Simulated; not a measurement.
# Dielectric response of NaCl (110) films, part 2 of 5

How well do thin rocksalt NaCl (110) films screen a perpendicular field?

Plane-wave DFT, PBEsol, built-in PAW.

So far. Step 2 (Relaxation, 10 atoms, units 5): The gap is 4.31 eV, with the valence edge 6.21 eV and the conduction edge 1.90 eV under the upper vacuum level.

## (3) The relaxed film, single point, 10 atoms, units 5

The film was relaxed beforehand; a single point on the relaxed positions gives its levels and potential.

input.yaml

```yaml
crystal:
  lattice:
    - [3.98808225, 0.0, 0.0]
    - [0.0, 5.64, 0.0]
    - [0.0, 0.0, 25.9761644918]
  atoms:
    - { symbol: Na, position: [0.5, 0.5, 0.3547998676] }
    - { symbol: Cl, position: [0.5, 0.0, 0.3484793783] }
    - { symbol: Na, position: [0.0, 0.0, 0.4211658045] }
    - { symbol: Cl, position: [0.0, 0.5, 0.4242127587] }
    - { symbol: Na, position: [0.5, 0.5, 0.5000000007] }
    - { symbol: Cl, position: [0.5, 0.0, 0.4999999992] }
    - { symbol: Na, position: [0.0, 0.0, 0.5788341963] }
    - { symbol: Cl, position: [0.0, 0.5, 0.5757872402] }
    - { symbol: Na, position: [0.5, 0.5, 0.6452001334] }
    - { symbol: Cl, position: [0.5, 0.0, 0.6515206212] }
kpoints:
  mp_grid: { grid: [8, 6, 1] }
hamiltonian:
  xc: pbesol
scf:
  occupations: { method: fixed }
  convergence: { dr2_threshold: 1.0e-09 }
efield:
  axis: 3
  dipole_correction: true
  ramp_position: 0.97
  ramp_width: 0.06
output:
  eigenvalues: true
  write_potential: true
  write_density: true
  volumetric_format: npy
```

Command:

```console
dft run input.yaml --threads 4 --pin off --max-ram 12288MiB --backend cpu --events-out ev --progress --plain --runs-dir out
```

Numbers of over 12 decimals in the logs are rounded to 6 here.

The program printed:

```text
[...]
Crystal: 10 atoms, lattice volume = 584.276 Å³
Basis set: ecut = 420 eV, 11485 PW (Γ)
Bands: 50, of which v1, the nominal top of the filled ones, is band 40 counted from 1 (39 counted from 0)
Symmetry: 4 space group operations
k-points: 20 of 48
[...]
SCF iter   1: F=—  HF=-12700.443780 eV  |F-HF|=—  |Δ(HF+E_count)|=         —  Δρ=2.16e-3  dr2=3.47e-2  ethr=1.77e-3  p=0.000 e·Å  D=1.49e-8 V/Å  ΔV_dip=-0.00 eV  dr2_dipole=2.33e-9  V_vac-E_F(+/−)=6.16/6.16 eV  ⟨swp⟩=5.5  Hψ=3659  notcnv=0  defer=147
[...]
SCF iter   8: F=-12700.434023 eV  HF=-12700.434023 eV  |F-HF|=2.42e-10  |Δ(HF+E_count)|=  7.28e-11  Δρ=1.30e-7  dr2=8.75e-11  ethr=1.25e-12  p=-0.000 e·Å  D=-4.81e-8 V/Å  ΔV_dip=0.00 eV  dr2_dipole=8.73e-14  V_vac-E_F(+/−)=6.21/6.21 eV  ⟨swp⟩=20.6  Hψ=5812  notcnv=0
SCF 1 converged in 8 iterations: F = -12700.434023 eV  dr2 = 8.75e-11
[...]
SCF converged after 8 iterations
Free energy (F): -12700.434023 eV
[...]
Internal energy: -12700.434023 eV  (E = F + TS)
E sigma→0 (E₀):  -12700.434023 eV
Fermi energy:    -3.222178 eV
Dipole field:    D = 0.000000 V/Å  (p = 0.000001 e·Å, saw-weighted, corrected)
Work function:   Φ+ = 6.2103 eV   Φ− = 6.2103 eV
[...]
--- Band table (eV; the first three rows and the last of 20) ---
  k-point 0: bands = [... 36 lower, -3.7218, -3.5593, -3.2226, -3.2222, 1.0914, 1.4708, 2.5439, 3.0963, ... 6 higher]
  k-point 1: bands = [... 36 lower, -3.7263, -3.5624, -3.2302, -3.2296, 1.3544, 1.6487, 2.6348, 3.2021, ... 6 higher]
  k-point 2: bands = [... 36 lower, -3.7012, -3.5775, -3.2447, -3.2445, 1.9634, 2.1108, 2.9318, 3.3867, ... 6 higher]
  k-point 19: bands = [... 36 lower, -3.9097, -3.9016, -3.7095, -3.4965, 3.1434, 3.5407, 3.8395, 4.5147, ... 6 higher]
```

Elapsed: 18 s, on 4 threads of Arm Neoverse V1, shared host; peak memory 1.3 GiB.

The column dr2 measures how far the density is from self-consistency, as an energy; F and HF (Harris–Foulkes) agree once it is small.

This step gave:

```
dipole along the normal : 5.95e-7 e·Å
```

Running mean over 1.994 Å of the planar mean; the ramp of the sawtooth is left out. The electron's electrostatic potential energy less the highest filled level by z:

```
z (Å)  electron's electrostatic potential energy less the highest filled level (eV)
    4                                                                          6.21
    6                                                                          6.20
    8                                                                          3.87
   10                                                                        -0.103
   12                                                                         0.579
   14                                                                         0.579
   16                                                                       -0.0986
   18                                                                          3.98
   20                                                                          6.20
   22                                                                          6.21
```

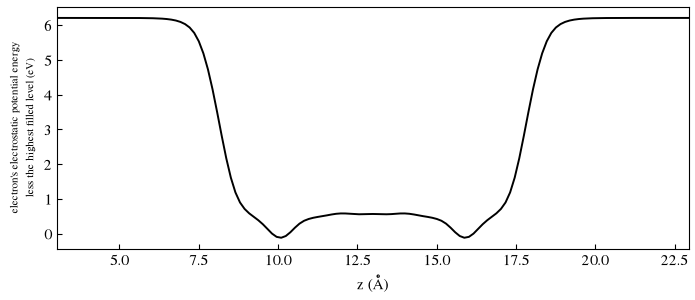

Electron's electrostatic potential energy less the highest filled level, plotted against z.

The gap is 4.31 eV, with the valence edge 6.21 eV and the conduction edge 1.90 eV under the upper vacuum level.

## (4) Atoms held, 10 atoms, units 5, field 0.05 V/Å

A sawtooth potential applies the field, turning back in the middle of the vacuum. With the dipole correction the typed value is the field outside the slab. The induced dipole is small, so the SCF threshold is tight.

input.yaml: that of step 3 with these lines changed.

```diff
@@ -22,3 +22,3 @@
   occupations: { method: fixed }
-  convergence: { dr2_threshold: 1.0e-09 }
+  convergence: { dr2_threshold: 1.0e-10 }
 efield:
@@ -28,4 +28,4 @@
   ramp_width: 0.06
+  amplitude: 0.05
 output:
-  eigenvalues: true
   write_potential: true
```

The program printed:

```text
[...]
Crystal: 10 atoms, lattice volume = 584.276 Å³
Basis set: ecut = 420 eV, 11485 PW (Γ)
Bands: 50, of which v1, the nominal top of the filled ones, is band 40 counted from 1 (39 counted from 0)
Symmetry: 4 space group operations
k-points: 20 of 48
[...]
SCF iter   1: F=—  HF=-12701.975893 eV  |F-HF|=—  |Δ(HF+E_count)|=         —  Δρ=1.72e-2  dr2=4.52e0  ethr=3.10e-3  p=0.063 e·Å  D=1.95e-2 V/Å  ΔV_dip=-0.51 eV  dr2_dipole=4.83e-4  V_vac-E_F(+/−)=9.78/9.10 eV  ⟨swp⟩=5.4  Hψ=4119  notcnv=0  defer=136
[...]
SCF iter  10: F=-12700.435022 eV  HF=-12700.435022 eV  |F-HF|=7.46e-11  |Δ(HF+E_count)|=   3.66e-9  Δρ=1.24e-7  dr2=7.46e-11  ethr=1.00e-12  p=0.040 e·Å  D=1.24e-2 V/Å  ΔV_dip=-0.32 eV  dr2_dipole=9.91e-14  V_vac-E_F(+/−)=6.55/5.68 eV  ⟨swp⟩=19.9  Hψ=5892  notcnv=0
SCF 1 converged in 10 iterations: F = -12700.435022 eV  dr2 = 7.46e-11
[...]
SCF converged after 10 iterations
[...]
Free energy (F): -12700.435022 eV
[...]
Internal energy: -12700.435022 eV  (E = F + TS)
E sigma→0 (E₀):  -12700.435022 eV
Fermi energy:    -3.146112 eV
Dipole field:    D = 0.012378 V/Å  (p = 0.039967 e·Å, saw-weighted, corrected)
Work function:   not extracted (applied field tilts the vacuum); planar V_es + V_field profile in the machine report
[...]
--- Band table (eV; the first three rows and the last of 20) ---
  k-point 0: bands = [... 36 lower, -3.7027, -3.5461, -3.2988, -3.1461, 1.0703, 1.4861, 2.5202, 2.9582, ... 6 higher]
  k-point 1: bands = [... 36 lower, -3.7234, -3.5447, -3.3066, -3.1534, 1.3257, 1.6715, 2.6182, 3.0597, ... 6 higher]
  k-point 2: bands = [... 36 lower, -3.7246, -3.5489, -3.3217, -3.1677, 1.9048, 2.1640, 2.9250, 3.3553, ... 6 higher]
  k-point 19: bands = [... 36 lower, -3.8702, -3.8572, -3.7294, -3.4754, 3.1283, 3.5533, 3.8371, 4.4132, ... 6 higher]
```

The job ended after 20 s (4 threads; peak memory 1.3 GiB).

This step gave:

```yaml
gap_on_the_k_mesh: 4.216 eV
dipole_along_the_normal: 0.03997 e·Å
```

The dipole is 0.0400 e·Å, and the gap on the mesh 4.216 eV.

## (5) Atoms held, 10 atoms, units 5, field -0.05 V/Å

input.yaml: that of step 4 with these lines changed.

```diff
@@ -28,3 +28,3 @@
   ramp_width: 0.06
-  amplitude: 0.05
+  amplitude: -0.05
 output:
```

The program printed:

```text
[...]
Crystal: 10 atoms, lattice volume = 584.276 Å³
Basis set: ecut = 420 eV, 11485 PW (Γ)
Bands: 50, of which v1, the nominal top of the filled ones, is band 40 counted from 1 (39 counted from 0)
Symmetry: 4 space group operations
k-points: 20 of 48
[...]
k-point 0: bands = [... 36 lower, -3.7027, -3.5461, -3.2988, -3.1461, 1.0703, 1.4861, 2.5202, 2.9582, ... 6 higher]
  k-point 1: bands = [... 36 lower, -3.7234, -3.5447, -3.3066, -3.1534, 1.3257, 1.6715, 2.6182, 3.0597, ... 6 higher]
  k-point 2: bands = [... 36 lower, -3.7246, -3.5489, -3.3217, -3.1677, 1.9048, 2.1640, 2.9250, 3.3553, ... 6 higher]
  k-point 19: bands = [... 36 lower, -3.8702, -3.8572, -3.7294, -3.4754, 3.1283, 3.5533, 3.8371, 4.4132, ... 6 higher]
[key lines of the parts left out:]
SCF converged after 10 iterations
Free energy (F): -12700.435022 eV
Fermi energy:    -3.146112 eV
Dipole field:    D = -0.012378 V/Å  (p = -0.039967 e·Å, saw-weighted, corrected)
```

The job ended after 19 s (4 threads; peak memory 1.3 GiB; 76 s of CPU time).

The dipole is -0.0400 e·Å, and the gap on the mesh 4.216 eV.

## (6) Response with the atoms held, 10 atoms, units 5

This step: plane-wave DFT, PBEsol, built-in PAW; response to a field along the normal, atoms held.

The two fields give this film's response with the atoms held: the electronic part.

Numbers from this step:

```yaml
equivalent_conductor_thickness_p_eps_0ae: 6.431 Å
distance_between_the_outer_atoms: 7.872 Å
thickness: 9.970 Å
```

Local field over the applied field, running mean. From the potentials at -0.05 and 0.05 V/Å; running mean over 1.994 Å, taken twice. Local field over applied field against z:

```csv
z (Å),local field over applied field
5,0.997
6,0.976
7,0.874
8,0.653
9,0.438
10,0.366
11,0.384
12,0.394
13,0.391
14,0.394
15,0.383
16,0.366
17,0.442
18,0.659
19,0.878
20,0.977
21,0.997
```

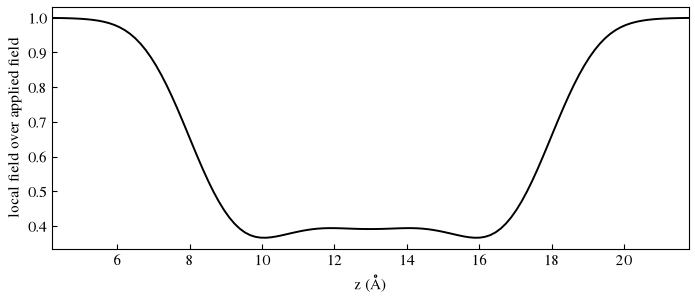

Local field over applied field against z.

Electrons, planar mean, per unit field. The induced electron density by z:

```csv
z (Å),induced electron density (e/Å³ per V/Å)
5,8.9e-6
6,8.5e-5
7,6.4e-4
8,0.00245
9,7.1e-4
10,-5.2e-4
11,-9.7e-5
12,1.6e-4
13,-7.4e-6
14,-1.2e-4
15,8.5e-5
16,5.5e-4
17,-7.5e-4
18,-0.00243
19,-6.1e-4
20,-8.1e-5
21,-8.5e-6
```

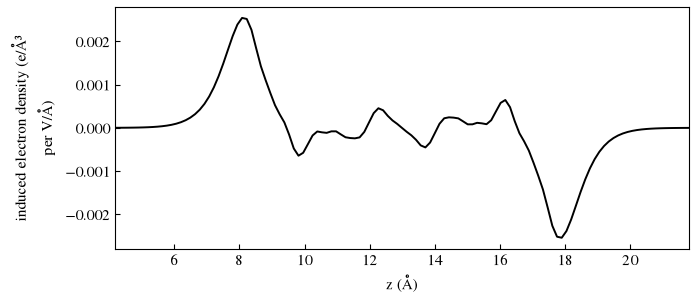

Induced electron density, plotted against z.

By hand: between -0.05 and 0.05 V/Å the dipole changes by 0.07993 e·Å, a slope of 0.7993 e·Å²/V. A perfect conductor of thickness t has p = ε₀AEt, so t = 180.95 × 0.7993 / 22.493 = 6.43 Å (e/ε₀ = 180.95 V·Å, A in Å²).

The induced dipole is that of a conductor 6.43 Å thick.

## (7) Field on, atoms free, 10 atoms, field 0.05 V/Å

This step: plane-wave DFT, PBEsol, built-in PAW.

Now the atoms may follow the field. A weak field makes forces of meV/Å to tens of meV/Å, so the force tolerance is set well below the usual one.

input.yaml: that of step 5 with these lines changed.

```diff
@@ -28,3 +28,6 @@
   ramp_width: 0.06
-  amplitude: -0.05
+  amplitude: 0.05
+relax:
+  f_tol: 0.0006
+  max_steps: 70
 output:
```

The program printed:

```text
[...]
Crystal: 10 atoms, lattice volume = 584.276 Å³
Basis set: ecut = 420 eV, 11485 PW (Γ), exchange–correlation on 54×80×360 points (8 copies of the dense FFT grid, shifted against one another)
Bands: 50, of which v1, the nominal top of the filled ones, is band 40 counted from 1 (39 counted from 0)
Symmetry: 4 space group operations
k-points: 20 of 48
[...]
SCF iter   1: F=—  HF=-12701.975526 eV  |F-HF|=—  |Δ(HF+E_count)|=         —  Δρ=1.72e-2  dr2=4.52e0  ethr=3.10e-3  p=0.063 e·Å  D=1.95e-2 V/Å  ΔV_dip=-0.51 eV  dr2_dipole=4.83e-4  V_vac-E_F(+/−)=9.78/9.10 eV  ⟨swp⟩=5.4  Hψ=4119  notcnv=0  defer=137
[...]
SCF iter  10: F=-12700.434790 eV  HF=-12700.434790 eV  |F-HF|=7.28e-11  |Δ(HF+E_count)|=   5.26e-9  Δρ=1.24e-7  dr2=7.54e-11  ethr=1.00e-12  p=0.040 e·Å  D=1.24e-2 V/Å  ΔV_dip=-0.32 eV  dr2_dipole=1.23e-13  V_vac-E_F(+/−)=6.55/5.68 eV  ⟨swp⟩=5.2  Hψ=5338  notcnv=0
SCF 1 converged in 10 iterations: F = -12700.434790 eV  dr2 = 7.54e-11
[...]
relax step   1: F+E_penalty+E_count = -12700.43478973 eV  Δ(F+E_penalty+E_count) = +0.000e0 eV  max|allowed force component| = 2.511e-2 eV/Å  Δτ_max = 0.0000 Å  (10 SCF iters, accepted)
[...]
SCF iter   8: F=-12700.435215 eV  HF=-12700.435215 eV  |F-HF|=1.20e-10  |Δ(HF+E_count)|=   1.04e-9  Δρ=3.39e-8  dr2=5.25e-12  ethr=1.00e-12  p=0.060 e·Å  D=1.87e-2 V/Å  ΔV_dip=-0.49 eV  dr2_dipole=1.04e-13  V_vac-E_F(+/−)=6.52/5.82 eV  ⟨swp⟩=6.2  Hψ=4484  notcnv=0
SCF 2 converged in 8 iterations: F = -12700.435215 eV  dr2 = 5.25e-12
relax step   2: F+E_penalty+E_count = -12700.43521518 eV  Δ(F+E_penalty+E_count) = -4.254e-4 eV  max|allowed force component| = 3.639e-3 eV/Å  Δτ_max = 0.0109 Å  (8 SCF iters, accepted)
SCF iter   1: F=—  HF=-12700.435232 eV  |F-HF|=—  |Δ(HF+E_count)|=         —  Δρ=4.42e-5  dr2=3.20e-5  ethr=7.62e-7  p=0.060 e·Å  D=1.87e-2 V/Å  ΔV_dip=-0.49 eV  dr2_dipole=1.94e-6  V_vac-E_F(+/−)=6.52/5.82 eV  ⟨swp⟩=3.0  Hψ=1709  notcnv=0  defer=160
[...]
SCF iter   6: F=-12700.435250 eV  HF=-12700.435250 eV  |F-HF|=5.38e-10  |Δ(HF+E_count)|=   8.65e-9  Δρ=1.06e-7  dr2=4.47e-11  ethr=1.00e-12  p=0.058 e·Å  D=1.80e-2 V/Å  ΔV_dip=-0.47 eV  dr2_dipole=1.17e-12  V_vac-E_F(+/−)=6.53/5.81 eV  ⟨swp⟩=5.0  Hψ=4957  notcnv=0
SCF 3 converged in 6 iterations: F = -12700.435250 eV  dr2 = 4.47e-11
relax step   3: F+E_penalty+E_count = -12700.43524975 eV  Δ(F+E_penalty+E_count) = -3.458e-5 eV  max|allowed force component| = 1.042e-3 eV/Å  Δτ_max = 0.0029 Å  (6 SCF iters, accepted)
SCF iter   1: F=—  HF=-12700.435250 eV  |F-HF|=—  |Δ(HF+E_count)|=         —  Δρ=3.68e-6  dr2=2.22e-7  ethr=4.49e-9  p=0.058 e·Å  D=1.80e-2 V/Å  ΔV_dip=-0.47 eV  dr2_dipole=1.13e-8  V_vac-E_F(+/−)=6.53/5.81 eV  ⟨swp⟩=2.0  Hψ=1720  notcnv=0  defer=155
[...]
SCF iter   5: F=-12700.435250 eV  HF=-12700.435250 eV  |F-HF|=7.28e-11  |Δ(HF+E_count)|=  5.58e-10  Δρ=7.59e-8  dr2=1.87e-11  ethr=1.00e-12  p=0.058 e·Å  D=1.80e-2 V/Å  ΔV_dip=-0.47 eV  dr2_dipole=2.24e-13  V_vac-E_F(+/−)=6.53/5.81 eV  ⟨swp⟩=6.2  Hψ=4445  notcnv=0
SCF 4 converged in 5 iterations: F = -12700.435250 eV  dr2 = 1.87e-11
relax step   4: F+E_penalty+E_count = -12700.43525037 eV  Δ(F+E_penalty+E_count) = -6.180e-7 eV  max|allowed force component| = 3.239e-4 eV/Å  Δτ_max = 0.0005 Å  (5 SCF iters, accepted)
NSCF: frozen V_eff on 20 k-points
[...]
SCF converged after 5 iterations
[...]
Free energy (F): -12700.435250 eV
[...]
Internal energy: -12700.435250 eV  (E = F + TS)
E sigma→0 (E₀):  -12700.435250 eV
Fermi energy:    -3.194607 eV
Dipole field:    D = 0.018009 V/Å  (p = 0.058148 e·Å, saw-weighted, corrected)
Work function:   not extracted (applied field tilts the vacuum); planar V_es + V_field profile in the machine report
[...]
--- Forces (eV/Å), atoms counted from 1 ---
  atom   1  Na     0.00000000     0.00000000    -0.00008137
  atom   2  Cl     0.00000000     0.00000000    -0.00018144
  atom   3  Na     0.00000000     0.00000000     0.00032380
  atom   4  Cl     0.00000000     0.00000000     0.00014424
  atom   5  Na     0.00000000     0.00000000    -0.00012684
  atom   6  Cl     0.00000000     0.00000000    -0.00025104
  atom   7  Na     0.00000000     0.00000000     0.00022631
  atom   8  Cl     0.00000000     0.00000000     0.00005624
  atom   9  Na     0.00000000     0.00000000    -0.00000494
  atom  10  Cl     0.00000000     0.00000000    -0.00010546
  max |Σ_I F_I| component: 5.25e-7 eV/Å
--- Band table (eV; the first three rows and the last of 20) ---
  k-point 0: bands = [... 36 lower, -3.7205, -3.5588, -3.2499, -3.1946, 1.0856, 1.4742, 2.5325, 3.0188, ... 6 higher]
  k-point 1: bands = [... 36 lower, -3.7273, -3.5611, -3.2573, -3.2022, 1.3469, 1.6541, 2.6259, 3.1238, ... 6 higher]
  k-point 2: bands = [... 36 lower, -3.7068, -3.5734, -3.2718, -3.2170, 1.9477, 2.1256, 2.9261, 3.3743, ... 6 higher]
  k-point 19: bands = [... 36 lower, -3.9016, -3.8919, -3.7133, -3.4943, 3.1395, 3.5435, 3.8353, 4.4800, ... 6 higher]
--- Relaxed structure (4 steps of the walk, 4 accepted, 0 SCFs on fresh bases) ---
  F+E_penalty+E_count = -12700.43525037 eV   max|allowed force component| = 3.239e-4 eV/Å
  atoms:
    - { symbol: Na, position: [0.5, 0.5, 0.355099] }
    - { symbol: Cl, position: [0.5, 0.0, 0.348163] }
    - { symbol: Na, position: [0.0, 0.0, 0.421163] }
    - { symbol: Cl, position: [0.0, 0.5, 0.424233] }
    - { symbol: Na, position: [0.5, 0.5, 0.500261] }
    - { symbol: Cl, position: [0.5, 0.0, 0.499736] }
    - { symbol: Na, position: [0.0, 0.0, 0.578786] }
    - { symbol: Cl, position: [0.0, 0.5, 0.575842] }
    - { symbol: Na, position: [0.5, 0.5, 0.645474] }
    - { symbol: Cl, position: [0.5, 0.0, 0.651242] }
```

Wall time 45 s (4 threads); peak memory 1.1 GiB.

Relaxation path:

```
step  energy less that of the first step (eV)  largest force component (eV/Å)
   1                                   0.0000                          0.0251
   2                                  -0.0004                          0.0036
   3                                  -0.0005                          0.0010
   4                                  -0.0005                          0.0003
```

Forces are held to the 4 operations that the run works with; a distortion that breaks them can't arise in this run.

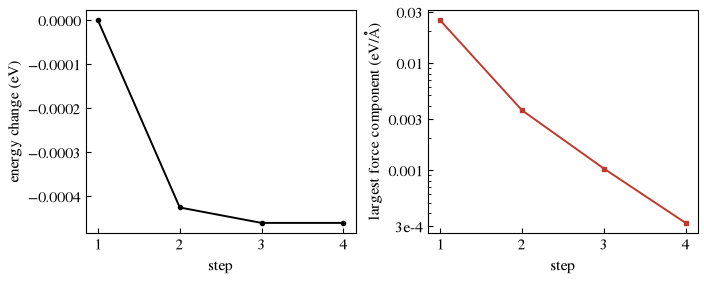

Energy and largest force along the relaxation.

The relaxed structure:

```xyz
10
Lattice="3.9881 0.0000 0.0000 0.0000 5.6400 0.0000 0.0000 0.0000 25.9762" Properties=species:S:1:pos:R:3
Na    1.9940    2.8200    9.2241
Cl    1.9940    0.0000    9.0439
Na    0.0000    0.0000   10.9402
Cl    0.0000    2.8200   11.0200
Na    1.9940    2.8200   12.9949
Cl    1.9940    0.0000   12.9812
Na    0.0000    0.0000   15.0346
Cl    0.0000    2.8200   14.9582
Na    1.9940    2.8200   16.7669
Cl    1.9940    0.0000   16.9168
```

This step gave:

```yaml
gap_on_the_k_mesh: 4.280 eV
dipole_along_the_normal: 0.05815 e·Å
```

The relaxation took 4 steps and lowered the energy by 4.6e-4 eV; the largest force on the free atoms ends at 3.2e-4 eV/Å.

The dipole is 0.0581 e·Å, and the gap on the mesh 4.280 eV.

## (8) Field on, atoms free, 10 atoms, field -0.05 V/Å

The opposite sign, again from the field-free geometry; the difference of the two cancels what relaxes without a field.

input.yaml: that of step 7 with these lines changed.

```diff
@@ -28,3 +28,3 @@
   ramp_width: 0.06
-  amplitude: 0.05
+  amplitude: -0.05
 relax:
```

The program printed:

```text
[...]
Crystal: 10 atoms, lattice volume = 584.276 Å³
Basis set: ecut = 420 eV, 11485 PW (Γ), exchange–correlation on 54×80×360 points (8 copies of the dense FFT grid, shifted against one another)
Bands: 50, of which v1, the nominal top of the filled ones, is band 40 counted from 1 (39 counted from 0)
Symmetry: 4 space group operations
k-points: 20 of 48
[...]
- { symbol: Cl, position: [0.5, 0.0, 0.348758] }
    - { symbol: Na, position: [0.0, 0.0, 0.421214] }
    - { symbol: Cl, position: [0.0, 0.5, 0.424158] }
    - { symbol: Na, position: [0.5, 0.5, 0.499739] }
    - { symbol: Cl, position: [0.5, 0.0, 0.500264] }
    - { symbol: Na, position: [0.0, 0.0, 0.578837] }
    - { symbol: Cl, position: [0.0, 0.5, 0.575767] }
    - { symbol: Na, position: [0.5, 0.5, 0.644901] }
    - { symbol: Cl, position: [0.5, 0.0, 0.651837] }
[key lines of the parts left out:]
SCF converged after 5 iterations
Free energy (F): -12700.435250 eV
Fermi energy:    -3.194607 eV
Dipole field:    D = -0.018009 V/Å  (p = -0.058148 e·Å, saw-weighted, corrected)
```

The job ended after 45 s (4 threads; peak memory 1.1 GiB; 2.9 min of CPU time).

The steps of the relaxation:

```csv
step,energy less that of the first step (eV),largest force component (eV/Å)
1,0.0000,0.0251
2,-0.0004,0.0036
3,-0.0005,0.0010
4,-0.0005,0.0003
```

Forces are held to the 4 operations that the run works with; a distortion that breaks them can't arise in this run.

The relaxation took 4 steps and lowered the energy by 4.6e-4 eV; the largest force on the free atoms ends at 3.2e-4 eV/Å.

The dipole is -0.0581 e·Å, and the gap on the mesh 4.280 eV.

## (9) Response with the atoms relaxed, 10 atoms, units 5

This step: plane-wave DFT, PBEsol, built-in PAW; response to a field along the normal, atoms relaxed.

The two relaxed runs give the static response.

This step gave:

| Property | Result |
| --- | --- |
| equivalent conductor thickness p/(ε₀AE) | 9.356 Å |
| distance between the outer atoms | 7.873 Å |

Local field over the applied field, running mean. From the potentials at -0.05 and 0.05 V/Å; running mean over 1.994 Å, taken twice. Local field over applied field against z:

```
z (Å)  local field over applied field
    5                           0.996
    6                           0.952
    7                           0.710
    8                           0.417
    9                           0.231
   10                          0.0971
   11                           0.127
   12                           0.191
   13                           0.183
   14                           0.190
   15                           0.123
   16                          0.0966
   17                           0.241
   18                           0.425
   19                           0.714
   20                           0.954
   21                           0.996
```

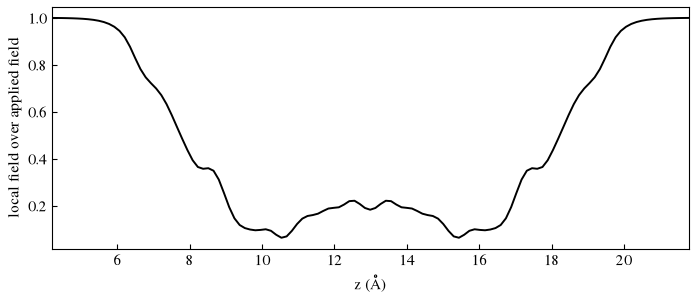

Local field over applied field against z.

The induced dipole is that of a conductor 9.36 Å thick.

(Part 2 of 5 ends here.)

[Logs are printed without paths, hosts, clocks, repeated set-up lines and the standing remarks that a program may print on its own settings, such as how far it seeks lower states.]

[Hosts, paths, dates, database ids (printed as entryN), source tags and the programs' standing remarks are cut or masked in the printed files.]

[Maps of the electrostatic potential energy from the program leave out the sawtooth potential of an applied field or a dipole correction, so their vacuum need not be flat; planar profiles and work functions include it.]
